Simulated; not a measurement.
**What a change does: single-point calculation on Ga₃Sb₂**

System: Ga₃Sb₂, charge +1.
Method of the first run: RKS PBE0-D4/def2-TZVP.

The geometry comes from this level: r2SCAN-D4/def2-SVP. Text and figures count atoms from 1; the logs count them from 0 in places.

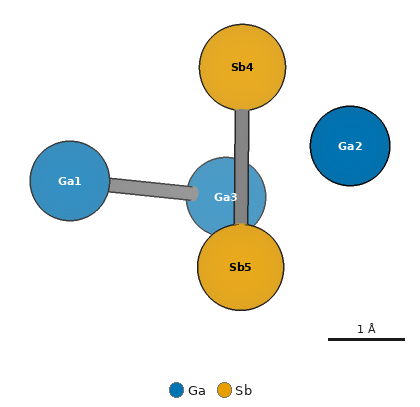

The structure (ball-and-stick view, seen at a tilt; atoms are numbered from 1 in the order of the input). Sticks mark near contacts. Bond lengths as drawn: Ga–Ga 2.57 Å and Sb–Sb 2.68 Å.

### The input, the first run
```yaml
crystal:
  periodic: [false, false, false]
  atoms:
    - {symbol: Ga, position_ang: [0.997202, -0.148441, 2.059924]}
    - {symbol: Ga, position_ang: [-2.551211, -0.464891, -1.722449]}
    - {symbol: Ga, position_ang: [2.379799, 0.795181, 0.107975]}
    - {symbol: Sb, position_ang: [0.016630, -1.322678, -0.522917]}
    - {symbol: Sb, position_ang: [-0.842421, 1.140829, 0.077467]}
basis:
  gaussian: {orbitals: def2-TZVP, initial_orbitals: start.molden}
total_charge: 1
hamiltonian: {xc: pbe0, dispersion: d4}
scf: {omitted_lower_state_checks: [starts]}
output: {orbitals: {seedname: orbitals}}
```

Command:
```bash
dft run in.yaml --threads 4 --pin off --events-out ev --progress --plain --max-ram 4787MiB
```

Hardware: 4 threads of Arm Neoverse V1, 23 GiB of memory available, shared host.

### Output (the first run)
```
Functional definition: PBE0
  parameter a = 0.25
  parameter kappa = 0.804
  parameter beta = 0.06672455060314922
  exchange = (1 - a)*pbe_x(kappa = kappa, mu = beta*pi^2/3) + a*exact_x
  correlation = pbe_c(beta = beta)
these checks for a lower state are left out or cut short: starts
2121 factors; their error is unknown
mean field evaluation 1: about -170152.0467 eV, gradient 2.2e2 eV
mean field evaluation 2: about -170163.2688 eV, gradient 2.1e1 eV
mean field evaluation 4: about -170177.3815 eV, gradient 1.4e1 eV
mean field evaluation 8: about -170184.4784 eV, gradient 1.3e-2 eV
mean field -170185.37155516 eV, -6254.1970488642 hartree, gradient 1.2e-5 eV, S^2 0.000000; 0 other end points of the search recorded, 0 dependent functions left out
reference -170185.37158586 eV, -6254.1970499922 hartree; 69, 69 occupied and 175, 175 virtual orbitals, 2121 factors
Total energy: -170185.67645988 eV, -6254.2082539061 hartree
Checks for a lower state left out: starts
```

The second run used a changed input.

### The two runs side by side

| quantity | the first run | the second run |
| --- | --- | --- |
| outcome | converged | converged |
| total energy (hartree) | −6254.208254 | −6253.452316 |
| HOMO (eV) | −10.01 | −10.08 |
| LUMO (eV) | −7.52 | −7.59 |
| basis functions | 244 | 148 |
| wall time (shared host) | 17 s | 5.5 s |

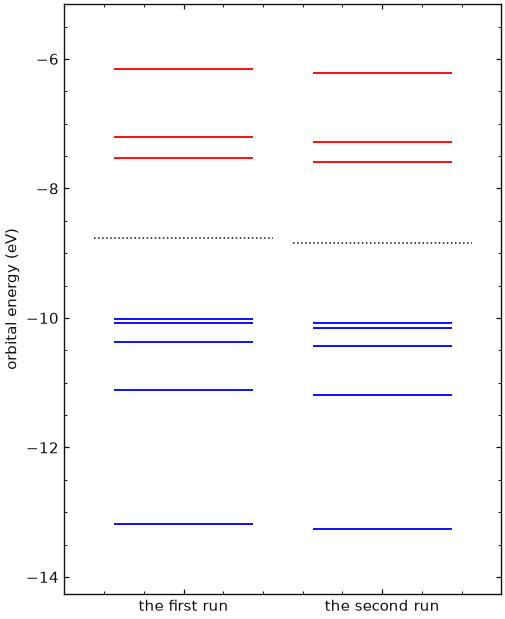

The five highest filled and three lowest empty orbital energies of the two runs; the dotted lines part filled from empty levels. The HOMO–LUMO gap is 2.49 eV in the first run and 2.49 eV in the second run.

What was changed in the input?

The change (lines with − go, lines with + come):
```diff
-  gaussian: {orbitals: def2-TZVP, initial_orbitals: start.molden}
+  gaussian: {orbitals: def2-SVP, initial_orbitals: start.molden}
```

The total energy of the second run is 474.4 kcal/mol higher, which measures the change of settings and not a stability. The HOMO goes from −10.01 to −10.08 eV. The LUMO goes from −7.52 to −7.59 eV. The basis functions go from 244 to 148. On the same kind of shared host the second run took about 0.33 times as long.

### Output (the second run)
```
Functional definition: PBE0
  parameter a = 0.25
  parameter kappa = 0.804
  parameter beta = 0.06672455060314922
  exchange = (1 - a)*pbe_x(kappa = kappa, mu = beta*pi^2/3) + a*exact_x
  correlation = pbe_c(beta = beta)
these checks for a lower state are left out or cut short: starts
1625 factors; integrals over basis functions are off by at most 4.5e-4 eV
mean field evaluation 1: about -170164.6516 eV, gradient 2.7e1 eV
mean field evaluation 2: about -170164.7694 eV, gradient 1.9e-1 eV
mean field evaluation 4: about -170164.8014 eV, gradient 3.5e-4 eV
mean field -170164.80144561 eV, -6253.4411112812 hartree, gradient 3.5e-5 eV, S^2 0.000000; 0 other end points of the search recorded, 0 dependent functions left out
reference -170164.80147485 eV, -6253.4411123557 hartree; 69, 69 occupied and 79, 79 virtual orbitals, 1625 factors
Total energy: -170165.10634888 eV, -6253.4523162696 hartree
Checks for a lower state left out: starts
```
